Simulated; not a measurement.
# Work function of Ca(100) under Si

PBEsol in the unnamed code; the work function is that of the covered face.

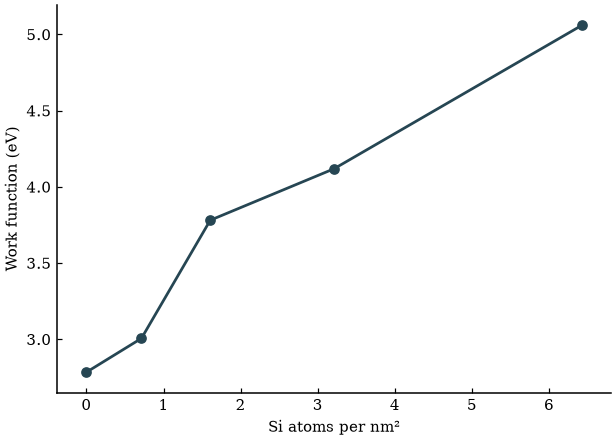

The clean face has 2.78 eV. With Si the work function rises to 5.06 eV at 6.4 per nm², the densest layer that was run. Si was placed on top of metal atoms in every run. Whether layers this dense form on the real surface, or with other sites, isn't tested.

```
Si per nm²  work function (eV)
      0.00                2.78
      0.71                3.01
      1.61                3.78
      3.21                4.12
      6.42                5.06
```

Unless a measurement is named, the values are calculated.

Wall times in the study that this comes from, which may hold more runs than are used here (unnamed code, PBEsol, cutoff 420 eV), all on 4 threads of Arm Neoverse V1, shared host:

| run | formula | atoms | k-mesh | wall time |
| --- | --- | --- | --- | --- |
| relaxation of atoms | Ca | 4 | 8×8×1 | 18 s |
| relaxation of atoms | Ca36Si | 37 | 3×3×1 | 30 min |
| relaxation of atoms and DOS | Ca16Si | 17 | 4×4×1 | 4.5 min |
| relaxation of atoms and DOS | Ca8Si | 18 | 4×4×1 | 8.2 min |
| relaxation of atoms | Ca4Si | 5 | 8×8×1 | 29 s |
